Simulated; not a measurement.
CH2BO2 (charge −1): molecular dynamics (part 1 of 3)

CH2BO2, charge −1, computed with UKS r2SCAN/def2-SVP.

It belongs to a series of runs on one base structure; here: dynamics from the highest image of the converged band. Figures and captions count atoms from 1; the log counts them from 0 in places.

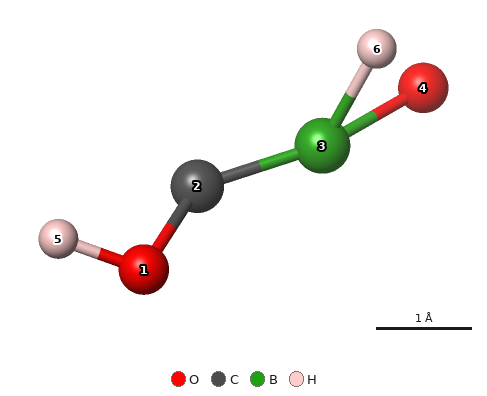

*The input geometry (ball-and-stick view, seen at a tilt; atoms are numbered from 1 in the order of the input).*

Bond lengths as drawn: B–C 1.42 Å, B–H 1.29 Å, B–O 1.38 Å, C–O 1.39 Å and H–O 0.96 Å.

Input file:
```yaml
crystal:
  periodic: [false, false, false]
  atoms:
    - { symbol: O, position_ang: [-1.367574, 0.868505, -0.73894] }
    - { symbol: C, position_ang: [-0.368234, -0.074077, -0.544479] }
    - { symbol: B, position_ang: [0.346187, -0.566585, 0.575399] }
    - { symbol: O, position_ang: [1.188552, -1.326444, 1.355977] }
    - { symbol: H, position_ang: [-1.254862, 1.167033, -1.64938] }
    - { symbol: H, position_ang: [1.455932, -0.068432, 1.001415] }
total_charge: -1
magnetization:
  spin_polarized: true
basis:
  gaussian: { orbitals: def2-SVP }
hamiltonian:
  xc: r2scan
md:
  timestep: 0.5
  n_steps: 200
  ensemble: nve
  temperature: 300.0
  initial_velocities: maxwell_boltzmann
  seed: 7311
```

Machine: 2 threads of Intel Xeon (Sapphire Rapids), 16 GiB of memory available, shared host.

Launch command:
```bash
dft run input.yaml --threads 2 --pin off --max-ram 3072MiB --backend cpu --events-out ev --progress --plain --runs-dir out
```

The program's output:
```
Engine: dft, x86_64-unknown-linux-gnu
Functional definition: r2SCAN
  parameter k0 = 0.174
  parameter k1 = 0.065
  parameter a1 = 4.9479
  exchange = r2scan_x(k0 = k0, k1 = k1, a1 = a1)
  correlation = r2scan_c
714 factors; their error is unknown
mean field evaluation 1: about -5826.6265 eV, gradient 1.9e1 eV
mean field evaluation 2: about -5824.2623 eV, gradient 2.7e1 eV
mean field evaluation 4: about -5828.5767 eV, gradient 3.9e0 eV
mean field evaluation 8: about -5828.6100 eV, gradient 1.1e-1 eV
mean field evaluation 16: about -5828.6100 eV, gradient 1.6e-5 eV
mean field -5828.61002643 eV, -214.1974676974 hartree, gradient 7.5e-7 eV, S^2 0.000000; 1 other end points of the search recorded, 0 dependent functions left out
the calculation of the forces begins
reference -5828.61003509 eV, -214.1974680158 hartree; 15, 15 occupied and 51, 51 virtual orbitals, 714 factors
md step     0: t =     0.00 fs  T =   300.0 K  F+E_penalty+E_count = -5828.61002643 eV  E_kin = 0.155112 eV  conserved = -5828.45491443 eV  (62 SCF iters)
these checks for a lower state are left out or cut short: starts, cluster_reference, orbital_swaps, neighbouring_geometries, increment
714 factors; their error is unknown
mean field evaluation 32: about -5828.6087 eV, gradient 3.5e-4 eV
mean field -5828.60866502 eV, -214.1974176667 hartree, gradient 1.5e-9 eV, S^2 0.001675; 1 other end points of the search recorded, 0 dependent functions left out
the calculation of the forces begins
reference -5828.60867367 eV, -214.1974179847 hartree; 15, 15 occupied and 51, 51 virtual orbitals, 714 factors
the trajectory goes on in another electronic state from step 1 on, where its energy jumps by +0.000 meV, which the conserved energy leaves out
md step     1: t =     0.50 fs  T =   297.4 K  F+E_penalty+E_count = -5828.60866502 eV  E_kin = 0.153787 eV  conserved = -5828.45487831 eV  (197 SCF iters)
[... from here on the SCF iterations and repeated set-up lines of each step are left out, up to the last step ...]
md step     2: t =     1.00 fs  T =   290.5 K  F+E_penalty+E_count = -5828.60500473 eV  E_kin = 0.150175 eV  conserved = -5828.45482965 eV  (139 SCF iters)
md step     3: t =     1.50 fs  T =   280.7 K  F+E_penalty+E_count = -5828.59992633 eV  E_kin = 0.145154 eV  conserved = -5828.45477187 eV  (111 SCF iters)
md step     4: t =     2.00 fs  T =   270.0 K  F+E_penalty+E_count = -5828.59432668 eV  E_kin = 0.139607 eV  conserved = -5828.45472005 eV  (64 SCF iters)
md step     5: t =     2.50 fs  T =   259.8 K  F+E_penalty+E_count = -5828.58903219 eV  E_kin = 0.134351 eV  conserved = -5828.45468118 eV  (62 SCF iters)
md step     6: t =     3.00 fs  T =   251.5 K  F+E_penalty+E_count = -5828.58469099 eV  E_kin = 0.130039 eV  conserved = -5828.45465188 eV  (62 SCF iters)
md step     7: t =     3.50 fs  T =   246.0 K  F+E_penalty+E_count = -5828.58182040 eV  E_kin = 0.127198 eV  conserved = -5828.45462234 eV  (60 SCF iters)
md step     8: t =     4.00 fs  T =   244.4 K  F+E_penalty+E_count = -5828.58095237 eV  E_kin = 0.126369 eV  conserved = -5828.45458336 eV  (63 SCF iters)
md step     9: t =     4.50 fs  T =   248.0 K  F+E_penalty+E_count = -5828.58277214 eV  E_kin = 0.128240 eV  conserved = -5828.45453166 eV  (66 SCF iters)
md step    10: t =     5.00 fs  T =   258.6 K  F+E_penalty+E_count = -5828.58816813 eV  E_kin = 0.133697 eV  conserved = -5828.45447095 eV  (52 SCF iters)
md step    11: t =     5.50 fs  T =   278.1 K  F+E_penalty+E_count = -5828.59817542 eV  E_kin = 0.143766 eV  conserved = -5828.45440924 eV  (51 SCF iters)
md step    12: t =     6.00 fs  T =   308.5 K  F+E_penalty+E_count = -5828.61385253 eV  E_kin = 0.159498 eV  conserved = -5828.45435472 eV  (52 SCF iters)
md step    13: t =     6.50 fs  T =   351.7 K  F+E_penalty+E_count = -5828.63615450 eV  E_kin = 0.181842 eV  conserved = -5828.45431236 eV  (49 SCF iters)
md step    14: t =     7.00 fs  T =   409.2 K  F+E_penalty+E_count = -5828.66585623 eV  E_kin = 0.211574 eV  conserved = -5828.45428230 eV  (50 SCF iters)
md step    15: t =     7.50 fs  T =   482.2 K  F+E_penalty+E_count = -5828.70355319 eV  E_kin = 0.249294 eV  conserved = -5828.45425945 eV  (50 SCF iters)
md step    16: t =     8.00 fs  T =   571.5 K  F+E_penalty+E_count = -5828.74974092 eV  E_kin = 0.295505 eV  conserved = -5828.45423604 eV  (49 SCF iters)
md step    17: t =     8.50 fs  T =   678.4 K  F+E_penalty+E_count = -5828.80494044 eV  E_kin = 0.350736 eV  conserved = -5828.45420448 eV  (96 SCF iters)
md step    18: t =     9.00 fs  T =   803.9 K  F+E_penalty+E_count = -5828.86981848 eV  E_kin = 0.415657 eV  conserved = -5828.45416195 eV  (47 SCF iters)
md step    19: t =     9.50 fs  T =   949.9 K  F+E_penalty+E_count = -5828.94523386 eV  E_kin = 0.491120 eV  conserved = -5828.45411424 eV  (50 SCF iters)
md step    20: t =    10.00 fs  T =  1118.0 K  F+E_penalty+E_count = -5829.03215212 eV  E_kin = 0.578075 eV  conserved = -5828.45407696 eV  (49 SCF iters)
md step    21: t =    10.50 fs  T =  1310.0 K  F+E_penalty+E_count = -5829.13141890 eV  E_kin = 0.677347 eV  conserved = -5828.45407185 eV  (50 SCF iters)
md step    22: t =    11.00 fs  T =  1526.6 K  F+E_penalty+E_count = -5829.24344257 eV  E_kin = 0.789318 eV  conserved = -5828.45412429 eV  (52 SCF iters)
md step    23: t =    11.50 fs  T =  1766.9 K  F+E_penalty+E_count = -5829.36781832 eV  E_kin = 0.913540 eV  conserved = -5828.45427866 eV  (53 SCF iters)
md step    24: t =    12.00 fs  T =  2027.0 K  F+E_penalty+E_count = -5829.50269557 eV  E_kin = 1.048057 eV  conserved = -5828.45463842 eV  (106 SCF iters)
md step    25: t =    12.50 fs  T =  2298.4 K  F+E_penalty+E_count = -5829.64362132 eV  E_kin = 1.188376 eV  conserved = -5828.45524511 eV  (57 SCF iters)
md step    26: t =    13.00 fs  T =  2566.9 K  F+E_penalty+E_count = -5829.78313617 eV  E_kin = 1.327175 eV  conserved = -5828.45596121 eV  (48 SCF iters)
md step    27: t =    13.50 fs  T =  2815.2 K  F+E_penalty+E_count = -5829.91219869 eV  E_kin = 1.455550 eV  conserved = -5828.45664881 eV  (48 SCF iters)
md step    28: t =    14.00 fs  T =  3026.4 K  F+E_penalty+E_count = -5830.02196300 eV  E_kin = 1.564749 eV  conserved = -5828.45721414 eV  (49 SCF iters)
md step    29: t =    14.50 fs  T =  3186.5 K  F+E_penalty+E_count = -5830.10514784 eV  E_kin = 1.647565 eV  conserved = -5828.45758282 eV  (46 SCF iters)
md step    30: t =    15.00 fs  T =  3286.8 K  F+E_penalty+E_count = -5830.15709670 eV  E_kin = 1.699384 eV  conserved = -5828.45771265 eV  (47 SCF iters)
md step    31: t =    15.50 fs  T =  3324.2 K  F+E_penalty+E_count = -5830.17637426 eV  E_kin = 1.718767 eV  conserved = -5828.45760723 eV  (50 SCF iters)
md step    32: t =    16.00 fs  T =  3302.4 K  F+E_penalty+E_count = -5830.16476639 eV  E_kin = 1.707461 eV  conserved = -5828.45730521 eV  (49 SCF iters)
md step    33: t =    16.50 fs  T =  3229.8 K  F+E_penalty+E_count = -5830.12678339 eV  E_kin = 1.669919 eV  conserved = -5828.45686449 eV  (51 SCF iters)
md step    34: t =    17.00 fs  T =  3118.7 K  F+E_penalty+E_count = -5830.06884638 eV  E_kin = 1.612488 eV  conserved = -5828.45635807 eV  (69 SCF iters)
md step    35: t =    17.50 fs  T =  2983.2 K  F+E_penalty+E_count = -5829.99830552 eV  E_kin = 1.542453 eV  conserved = -5828.45585240 eV  (67 SCF iters)
md step    36: t =    18.00 fs  T =  2837.4 K  F+E_penalty+E_count = -5829.92245725 eV  E_kin = 1.467048 eV  conserved = -5828.45540884 eV  (107 SCF iters)
md step    37: t =    18.50 fs  T =  2693.5 K  F+E_penalty+E_count = -5829.84769399 eV  E_kin = 1.392626 eV  conserved = -5828.45506798 eV  (121 SCF iters)
md step    38: t =    19.00 fs  T =  2560.2 K  F+E_penalty+E_count = -5829.77874042 eV  E_kin = 1.323713 eV  conserved = -5828.45502749 eV  (116 SCF iters)
md step    39: t =    19.50 fs  T =  2441.8 K  F+E_penalty+E_count = -5829.71745663 eV  E_kin = 1.262500 eV  conserved = -5828.45495675 eV  (49 SCF iters)
md step    40: t =    20.00 fs  T =  2339.3 K  F+E_penalty+E_count = -5829.66447943 eV  E_kin = 1.209495 eV  conserved = -5828.45498473 eV  (49 SCF iters)
md step    41: t =    20.50 fs  T =  2251.4 K  F+E_penalty+E_count = -5829.61914711 eV  E_kin = 1.164081 eV  conserved = -5828.45506563 eV  (51 SCF iters)
md step    42: t =    21.00 fs  T =  2175.6 K  F+E_penalty+E_count = -5829.58001274 eV  E_kin = 1.124866 eV  conserved = -5828.45514696 eV  (51 SCF iters)
md step    43: t =    21.50 fs  T =  2109.1 K  F+E_penalty+E_count = -5829.54564669 eV  E_kin = 1.090469 eV  conserved = -5828.45517783 eV  (56 SCF iters)
md step    44: t =    22.00 fs  T =  2050.7 K  F+E_penalty+E_count = -5829.51539850 eV  E_kin = 1.060273 eV  conserved = -5828.45512515 eV  (55 SCF iters)
md step    45: t =    22.50 fs  T =  2001.7 K  F+E_penalty+E_count = -5829.48991765 eV  E_kin = 1.034942 eV  conserved = -5828.45497558 eV  (42 SCF iters)
md step    46: t =    23.00 fs  T =  1966.2 K  F+E_penalty+E_count = -5829.47134127 eV  E_kin = 1.016599 eV  conserved = -5828.45474252 eV  (40 SCF iters)
md step    47: t =    23.50 fs  T =  1950.8 K  F+E_penalty+E_count = -5829.46311007 eV  E_kin = 1.008656 eV  conserved = -5828.45445433 eV  (40 SCF iters)
md step    48: t =    24.00 fs  T =  1963.8 K  F+E_penalty+E_count = -5829.46952946 eV  E_kin = 1.015379 eV  conserved = -5828.45415032 eV  (40 SCF iters)
md step    49: t =    24.50 fs  T =  2014.0 K  F+E_penalty+E_count = -5829.49519565 eV  E_kin = 1.041327 eV  conserved = -5828.45386875 eV  (41 SCF iters)
md step    50: t =    25.00 fs  T =  2109.7 K  F+E_penalty+E_count = -5829.54442544 eV  E_kin = 1.090779 eV  conserved = -5828.45364630 eV  (39 SCF iters)
md step    51: t =    25.50 fs  T =  2257.5 K  F+E_penalty+E_count = -5829.62073033 eV  E_kin = 1.167210 eV  conserved = -5828.45352027 eV  (45 SCF iters)
md step    52: t =    26.00 fs  T =  2461.6 K  F+E_penalty+E_count = -5829.72630015 eV  E_kin = 1.272764 eV  conserved = -5828.45353661 eV  (38 SCF iters)
md step    53: t =    26.50 fs  T =  2722.5 K  F+E_penalty+E_count = -5829.86139162 eV  E_kin = 1.407633 eV  conserved = -5828.45375831 eV  (38 SCF iters)
md step    54: t =    27.00 fs  T =  3035.1 K  F+E_penalty+E_count = -5830.02351843 eV  E_kin = 1.569260 eV  conserved = -5828.45425805 eV  (37 SCF iters)
md step    55: t =    27.50 fs  T =  3387.5 K  F+E_penalty+E_count = -5830.20653747 eV  E_kin = 1.751456 eV  conserved = -5828.45508151 eV  (37 SCF iters)
md step    56: t =    28.00 fs  T =  3759.9 K  F+E_penalty+E_count = -5830.40016727 eV  E_kin = 1.944014 eV  conserved = -5828.45615323 eV  (37 SCF iters)
md step    57: t =    28.50 fs  T =  4127.6 K  F+E_penalty+E_count = -5830.59125248 eV  E_kin = 2.134127 eV  conserved = -5828.45712508 eV  (37 SCF iters)
md step    58: t =    29.00 fs  T =  4470.2 K  F+E_penalty+E_count = -5830.76863604 eV  E_kin = 2.311289 eV  conserved = -5828.45734709 eV  (37 SCF iters)
md step    59: t =    29.50 fs  T =  4787.4 K  F+E_penalty+E_count = -5830.93160150 eV  E_kin = 2.475297 eV  conserved = -5828.45630439 eV  (36 SCF iters)
md step    60: t =    30.00 fs  T =  5107.6 K  F+E_penalty+E_count = -5831.09545632 eV  E_kin = 2.640859 eV  conserved = -5828.45459745 eV  (36 SCF iters)
md step    61: t =    30.50 fs  T =  5469.8 K  F+E_penalty+E_count = -5831.28226419 eV  E_kin = 2.828119 eV  conserved = -5828.45414500 eV  (36 SCF iters)
md step    62: t =    31.00 fs  T =  5879.1 K  F+E_penalty+E_count = -5831.49604056 eV  E_kin = 3.039756 eV  conserved = -5828.45628492 eV  (34 SCF iters)
md step    63: t =    31.50 fs  T =  6280.0 K  F+E_penalty+E_count = -5831.70689725 eV  E_kin = 3.247010 eV  conserved = -5828.45988772 eV  (35 SCF iters)
md step    64: t =    32.00 fs  T =  6582.9 K  F+E_penalty+E_count = -5831.86624569 eV  E_kin = 3.403642 eV  conserved = -5828.46260330 eV  (35 SCF iters)
md step    65: t =    32.50 fs  T =  6719.0 K  F+E_penalty+E_count = -5831.93729478 eV  E_kin = 3.473994 eV  conserved = -5828.46330103 eV  (35 SCF iters)
md step    66: t =    33.00 fs  T =  6669.0 K  F+E_penalty+E_count = -5831.91054824 eV  E_kin = 3.448131 eV  conserved = -5828.46241761 eV  (34 SCF iters)
md step    67: t =    33.50 fs  T =  6455.7 K  F+E_penalty+E_count = -5831.79870125 eV  E_kin = 3.337856 eV  conserved = -5828.46084560 eV  (34 SCF iters)
md step    68: t =    34.00 fs  T =  6122.1 K  F+E_penalty+E_count = -5831.62458328 eV  E_kin = 3.165384 eV  conserved = -5828.45919930 eV  (35 SCF iters)
md step    69: t =    34.50 fs  T =  5714.9 K  F+E_penalty+E_count = -5831.41253421 eV  E_kin = 2.954833 eV  conserved = -5828.45770075 eV  (35 SCF iters)
md step    70: t =    35.00 fs  T =  5277.7 K  F+E_penalty+E_count = -5831.18511662 eV  E_kin = 2.728777 eV  conserved = -5828.45633941 eV  (34 SCF iters)
md step    71: t =    35.50 fs  T =  4850.6 K  F+E_penalty+E_count = -5830.96304843 eV  E_kin = 2.507977 eV  conserved = -5828.45507179 eV  (35 SCF iters)
md step    72: t =    36.00 fs  T =  4471.2 K  F+E_penalty+E_count = -5830.76570364 eV  E_kin = 2.311792 eV  conserved = -5828.45391211 eV  (36 SCF iters)
md step    73: t =    36.50 fs  T =  4173.4 K  F+E_penalty+E_count = -5830.61079212 eV  E_kin = 2.157841 eV  conserved = -5828.45295159 eV  (37 SCF iters)
md step    74: t =    37.00 fs  T =  3985.4 K  F+E_penalty+E_count = -5830.51294167 eV  E_kin = 2.060620 eV  conserved = -5828.45232212 eV  (37 SCF iters)
md step    75: t =    37.50 fs  T =  3925.4 K  F+E_penalty+E_count = -5830.48173352 eV  E_kin = 2.029604 eV  conserved = -5828.45212966 eV  (36 SCF iters)
md step    76: t =    38.00 fs  T =  3999.2 K  F+E_penalty+E_count = -5830.52015109 eV  E_kin = 2.067751 eV  conserved = -5828.45240043 eV  (37 SCF iters)
md step    77: t =    38.50 fs  T =  4199.2 K  F+E_penalty+E_count = -5830.62420793 eV  E_kin = 2.171136 eV  conserved = -5828.45307153 eV  (45 SCF iters)
md step    78: t =    39.00 fs  T =  4506.1 K  F+E_penalty+E_count = -5830.78388308 eV  E_kin = 2.329851 eV  conserved = -5828.45403187 eV  (36 SCF iters)
md step    79: t =    39.50 fs  T =  4892.4 K  F+E_penalty+E_count = -5830.98476400 eV  E_kin = 2.529573 eV  conserved = -5828.45519058 eV  (36 SCF iters)
md step    80: t =    40.00 fs  T =  5324.2 K  F+E_penalty+E_count = -5831.20938393 eV  E_kin = 2.752833 eV  conserved = -5828.45655125 eV  (34 SCF iters)
md step    81: t =    40.50 fs  T =  5761.7 K  F+E_penalty+E_count = -5831.43725581 eV  E_kin = 2.979032 eV  conserved = -5828.45822367 eV  (34 SCF iters)
md step    82: t =    41.00 fs  T =  6156.4 K  F+E_penalty+E_count = -5831.64344329 eV  E_kin = 3.183102 eV  conserved = -5828.46034154 eV  (35 SCF iters)
md step    83: t =    41.50 fs  T =  6448.5 K  F+E_penalty+E_count = -5831.79694637 eV  E_kin = 3.334115 eV  conserved = -5828.46283106 eV  (36 SCF iters)
md step    84: t =    42.00 fs  T =  6571.0 K  F+E_penalty+E_count = -5831.86243323 eV  E_kin = 3.397473 eV  conserved = -5828.46496057 eV  (36 SCF iters)
md step    85: t =    42.50 fs  T =  6472.1 K  F+E_penalty+E_count = -5831.81138099 eV  E_kin = 3.346358 eV  conserved = -5828.46502288 eV  (36 SCF iters)
md step    86: t =    43.00 fs  T =  6159.3 K  F+E_penalty+E_count = -5831.64587554 eV  E_kin = 3.184614 eV  conserved = -5828.46126172 eV  (36 SCF iters)
md step    87: t =    43.50 fs  T =  5736.1 K  F+E_penalty+E_count = -5831.42057518 eV  E_kin = 2.965809 eV  conserved = -5828.45476660 eV  (35 SCF iters)
md step    88: t =    44.00 fs  T =  5365.1 K  F+E_penalty+E_count = -5831.22474092 eV  E_kin = 2.773975 eV  conserved = -5828.45076591 eV  (35 SCF iters)
md step    89: t =    44.50 fs  T =  5145.2 K  F+E_penalty+E_count = -5831.11318023 eV  E_kin = 2.660278 eV  conserved = -5828.45290191 eV  (35 SCF iters)
md step    90: t =    45.00 fs  T =  5031.6 K  F+E_penalty+E_count = -5831.05954862 eV  E_kin = 2.601561 eV  conserved = -5828.45798798 eV  (36 SCF iters)
md step    91: t =    45.50 fs  T =  4901.3 K  F+E_penalty+E_count = -5830.99513508 eV  E_kin = 2.534157 eV  conserved = -5828.46097760 eV  (35 SCF iters)
md step    92: t =    46.00 fs  T =  4669.8 K  F+E_penalty+E_count = -5830.87517323 eV  E_kin = 2.414482 eV  conserved = -5828.46069130 eV  (36 SCF iters)
md step    93: t =    46.50 fs  T =  4332.4 K  F+E_penalty+E_count = -5830.69876320 eV  E_kin = 2.240033 eV  conserved = -5828.45873003 eV  (38 SCF iters)
md step    94: t =    47.00 fs  T =  3932.6 K  F+E_penalty+E_count = -5830.48999279 eV  E_kin = 2.033337 eV  conserved = -5828.45665568 eV  (39 SCF iters)
md step    95: t =    47.50 fs  T =  3522.5 K  F+E_penalty+E_count = -5830.27641397 eV  E_kin = 1.821278 eV  conserved = -5828.45513607 eV  (39 SCF iters)
md step    96: t =    48.00 fs  T =  3142.1 K  F+E_penalty+E_count = -5830.07884143 eV  E_kin = 1.624606 eV  conserved = -5828.45423495 eV  (39 SCF iters)
md step    97: t =    48.50 fs  T =  2815.9 K  F+E_penalty+E_count = -5829.90971920 eV  E_kin = 1.455908 eV  conserved = -5828.45381143 eV  (39 SCF iters)
md step    98: t =    49.00 fs  T =  2555.1 K  F+E_penalty+E_count = -5829.77478214 eV  E_kin = 1.321076 eV  conserved = -5828.45370586 eV  (39 SCF iters)
md step    99: t =    49.50 fs  T =  2362.2 K  F+E_penalty+E_count = -5829.67518089 eV  E_kin = 1.221376 eV  conserved = -5828.45380525 eV  (40 SCF iters)
md step   100: t =    50.00 fs  T =  2233.9 K  F+E_penalty+E_count = -5829.60906072 eV  E_kin = 1.155019 eV  conserved = -5828.45404165 eV  (40 SCF iters)
md step   101: t =    50.50 fs  T =  2162.7 K  F+E_penalty+E_count = -5829.57254724 eV  E_kin = 1.118180 eV  conserved = -5828.45436676 eV  (40 SCF iters)
md step   102: t =    51.00 fs  T =  2138.6 K  F+E_penalty+E_count = -5829.56046684 eV  E_kin = 1.105724 eV  conserved = -5828.45474308 eV  (48 SCF iters)
md step   103: t =    51.50 fs  T =  2150.3 K  F+E_penalty+E_count = -5829.56692925 eV  E_kin = 1.111799 eV  conserved = -5828.45512999 eV  (40 SCF iters)
md step   104: t =    52.00 fs  T =  2186.5 K  F+E_penalty+E_count = -5829.58598710 eV  E_kin = 1.130513 eV  conserved = -5828.45547438 eV  (40 SCF iters)
```

Timing: the r2SCAN/def2-SVP dynamics run behind this (6 atoms in its input) took 7.7 min of wall time on 2 threads of Intel Xeon Platinum 8488C (Sapphire Rapids). The machine was shared, so the time is rough. The program was a development build.
